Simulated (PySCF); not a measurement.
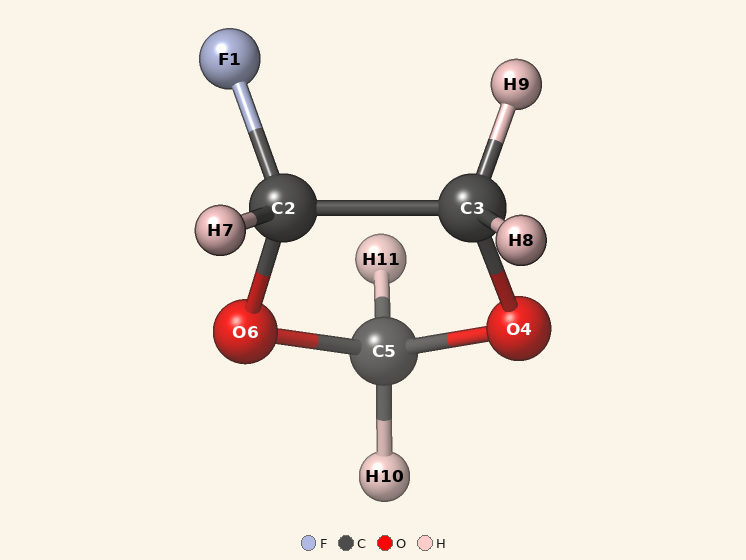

Distant atoms are faded towards the background colour. The computed structure is the end point of a PBE0-D3(BJ)/def2-SVP optimisation. No frequency run is at hand to confirm it as a minimum.

### What is the conformation of the ring C2–C3–O4–C5–O6?

It is an envelope, with C5 as the flap. The Cremer–Pople amplitude Q is 0.33 Å.

### Give the torsion angles round the ring, beginning with the bond from its second to its third atom.

19°, −35°, 38°, −24°, 3°.

Time and hardware: the PBE0-D3(BJ)/def2-SVP geometry optimisation behind this (11 atoms in its input) needed 38 s (wall time) on one thread of Arm Neoverse V2, with a peak memory of 0.45 GiB. The host was shared, so the time is rough.
